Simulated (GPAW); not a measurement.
## Au chain with one Na atom in line: current against bias, fitted and tested on a withheld row

System: Au chain with one Na atom in line, 12 Au and 1 Na in the cell. Cell as run: a = 9.000, b = 9.000, c = 34.210 Å, angles 90.0, 90.0, 90.0°, 13 atoms. From the study “A Au chain with one Na atom in line: relaxation, then transmission at several levels”.

Method: GPAW LCAO, PAW setups; relaxation of the junction within the symmetry of its start, lead ends held; GPAW LCAO, PAW setups; Landauer transmission from Green's functions with principal layers (ASE), zero bias (GPAW 26.7.0). Settings shared by all rows: DZP basis, PBE, grid spacing 0.2 Å, smearing width 0.1 eV, energies (-2, 2, 0.025) eV, broadening 0.0001 eV, 1×1×3 SCF mesh, 15 k-points along the leads, period 7.8 Å, temperature 300 K. The leads kept an estimated spacing and the cell its length, so the junction may be under some tension or compression. The geometry comes from the orbital basis, which tends to overbind, and kept the symmetry of the start, so a structure of lower symmetry may lie lower. The run had no spin polarisation, so a magnetic state, which chains and small molecules with open shells often have, wasn't tested. Spin-orbit coupling is left out, which matters for the heavy atoms here. The currents use the zero-bias T(E) throughout, which holds only while the bias is small against the distance to the nearest feature.

Current through one cell, from the zero-bias transmission. not self-consistent under bias; the bias window is split evenly.

Results; the value marked ? is withheld:

| bias (V) | current (μA) |
| --- | --- |
| 0.1 | 1.78 |
| 0.2 | 3.58 |
| 0.5 | 9.17 |
| 1 | ? |
| 1.5 | 23.35 |
| 2 | 29.82 |

Fit the rows given and predict the current at bias = 1 V.

**Law.** With a transmission fixed at zero bias and a window split evenly, the current is odd in the bias: the first term is the conductance and the next ones follow the change of the transmission across the window. In symbols, I = c1 V + c3 V³ + c5 V⁵, with current in μA.

**Fit.** Least squares on 5 rows gives c1 = 18.6413, c3 = -1.92 and c5 = 0.24675.

| bias (V) | computed | fit | computed − fit |
| --- | --- | --- | --- |
| 0.1 | 1.78 | 1.862 | -0.082 |
| 0.2 | 3.58 | 3.713 | -0.133 |
| 0.5 | 9.17 | 9.088 | 0.082 |
| 1.5 | 23.35 | 23.356 | -0.006 |
| 2 | 29.82 | 29.819 | 0.001 |

In this fit the linear term is a conductance of 0.241 G₀ (G₀ = 77.48 μS).

**Prediction.** At bias = 1 V the law predicts 16.968 μA. The computed value is 17.43 μA, 0.462 above the prediction (2.7 % of it). The row lies between fitted rows, so this is an interpolation. The miss is 5.9 times the rms residual of the fit, 0.079.

So the prediction fails: the law follows the fitted rows but not this one.

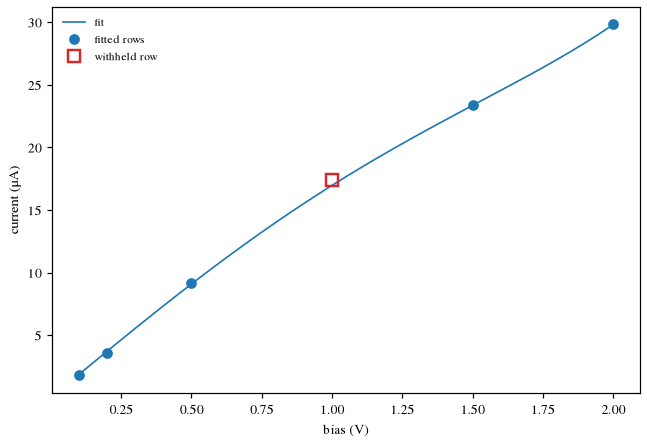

The rows, the fitted law and the withheld row.

Cost of the run (GPAW, transmission, PBE, LCAO, NaAu12, 13 atoms, k-mesh 1×1×3, basis dzp, transverse mesh 1×1): 40 s of wall time on 1 thread of Arm Neoverse V2, shared host.

[Hosts, paths, dates, database ids (printed as entryN), source tags and the programs' standing remarks are cut or masked in the printed files.]
